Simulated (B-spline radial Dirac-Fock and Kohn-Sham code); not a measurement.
The lawrencium atom, configuration [Rn] 5f14 7s2 7p1. Computed with a radial B-spline solver: Dirac–Fock ΔSCF energies in intermediate coupling of the two holes, Coulomb rates, valence shells as spectators.

Predict the main features of the following plot. The Auger multiplet of an L3 hole with both final holes in M23, lines labelled by the leading pair of holes and J, broadened by 7.0 eV full width. Kinetic energies count from the vacuum level; very weak lines are left out. Lines are named by their largest jj component, which in light atoms can differ from the customary names.

The strongest line is L3-M3M3 J=2 at 10.520 keV (39 % of the multiplet), followed by L3-M2M3 J=2 at 8.8926 keV (34 %), L3-M2M3 J=1 at 8.9063 keV (15 %), L3-M3M3 J=0 at 10.492 keV (12 %). The lines shown span 8.893 keV to 10.52 keV.

The computed plot:

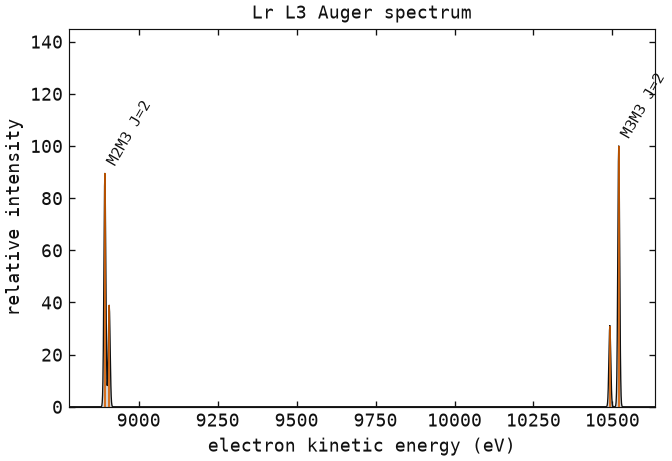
